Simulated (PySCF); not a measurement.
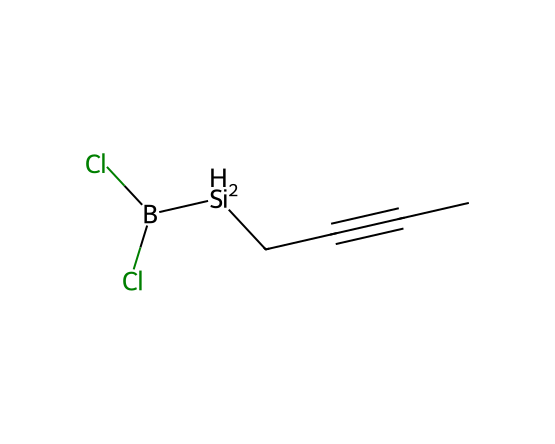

Computed geometry: GFN2-xTB optimisation. No frequency run is at hand to confirm it as a minimum. Level of theory: ωB97X-D/def2-SVPD, gas phase (PySCF 2.14.0). Excitations: vertical, linear response.

Give the lowest vertical singlet excitation at this level.

Answer. 4.57 eV.

What is the mean static polarisability?

Answer. 113.3 bohr³.

Give the HOMO energy (Kohn–Sham orbital) at this level.

Answer. −8.81 eV.

Give the brightest of the 8 lowest singlets at this level.

Answer. 6.69 eV.

The geometry is semi-empirical. Around B, Si such bond lengths and angles can be off by a tenth of an ångström or more and by several degrees, and values that hang on the shape move with them.

Time and hardware: the TDDFT wB97X-D/def2-SVPD run behind this (15 atoms in its input) took 57 s of wall time on one thread of Intel Xeon Platinum 8488C, with a peak memory of 1 GiB. The host was shared with other jobs.
